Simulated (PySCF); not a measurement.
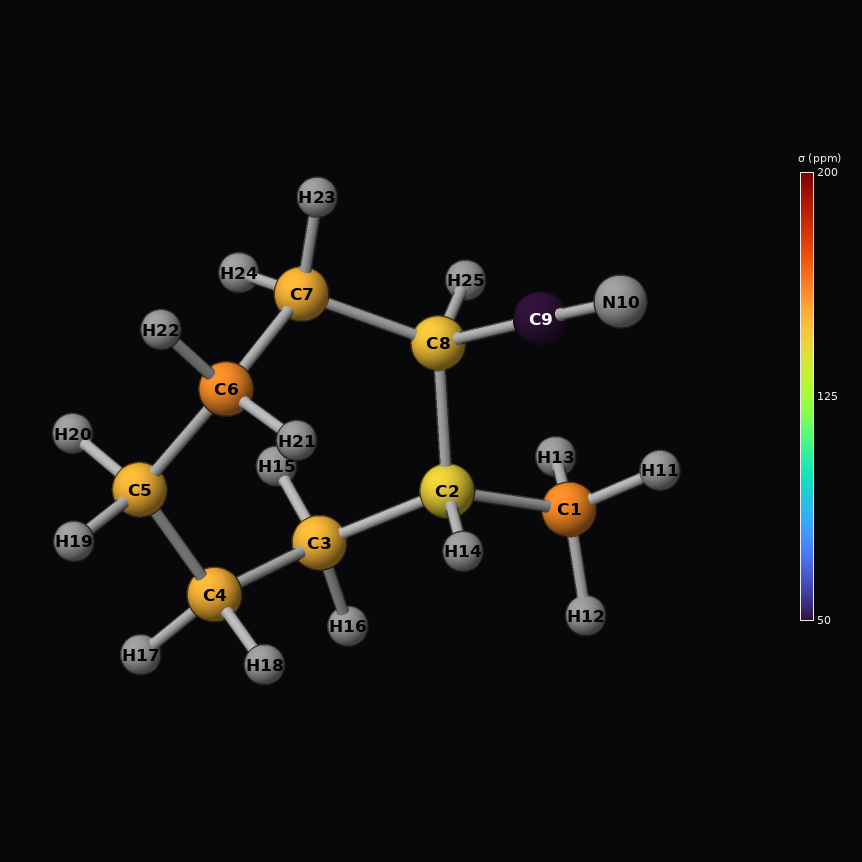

Atoms are coloured by their isotropic NMR shieldings (C only, the others grey). Computed geometry: PBE0-D3(BJ)/def2-SVP optimisation. No frequency run is at hand to confirm it as a minimum. Method: GIAO PBE0/pcSseg-1 NMR shielding, non-relativistic, IEF-PCM chloroform (PySCF 2.14.0).

Give the isotropic NMR shieldings of the C atoms atom by atom.

```
atom  σ (ppm)
  C1    160.1
  C2    143.7
  C3    149.8
  C4    150.9
  C5    150.7
  C6    159.0
  C7    151.4
  C8    146.8
  C9     50.2
```

The PBE0/pcSseg-1 NMR shielding run behind this (25 atoms in its input) needed 59 s (wall time) on one thread (processor not recorded).
